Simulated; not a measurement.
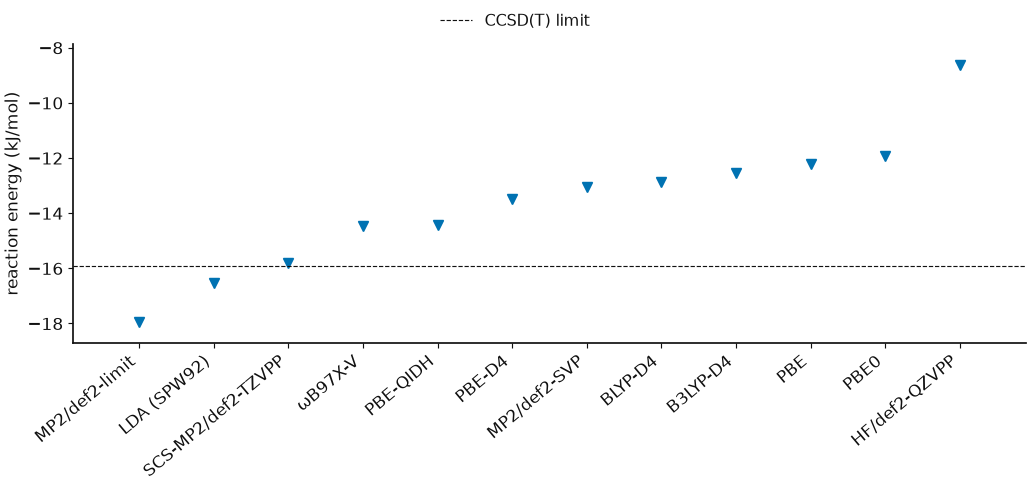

Electronic reaction energy of C₂H₆AlClO ([AlH2][O]CCCl) + C₂H₆O (CCO) → C₄H₉ClO (CCOCCCl) + AlH₃O ([OH][AlH2]) (SMILES in brackets) at several levels (functionals in def2-TZVPP unless a basis is named), isolated molecules at PBE0-D4 triple-zeta geometries, minima by their frequencies, no zero-point or thermal terms. The line is frozen-core CCSD(T) at the basis limit (MP2 extrapolated from triple and quadruple zeta, plus CCSD(T) less MP2 in a smaller set). PBE-QIDH holds a correlation term that converges slowly with the basis, so part of the distance to the limit is basis error. No dispersion term is added to PBE-QIDH, PBE and PBE0. The distance of SCS-MP2/def2-TZVPP and MP2/def2-SVP to the limit includes basis error.

Question: Which level comes closest to the line (CCSD(T) limit), and which misses most?

Answer: Closest SCS-MP2/def2-TZVPP (−15.8 kJ/mol), against −15.9 kJ/mol; farthest HF/def2-QZVPP (−8.6 kJ/mol).

Question: What do zero-point energy and temperature add?

Answer: Zero-point change −1.4 kJ/mol; at 298.15 K and 1 bar the CCSD(T) limit plus thermal terms gives an enthalpy of reaction of −17.7 and a free energy of −15.3 kJ/mol (harmonic PBE0-D4 modes, ideal gas).

Caveats: one conformer of each flexible molecule.
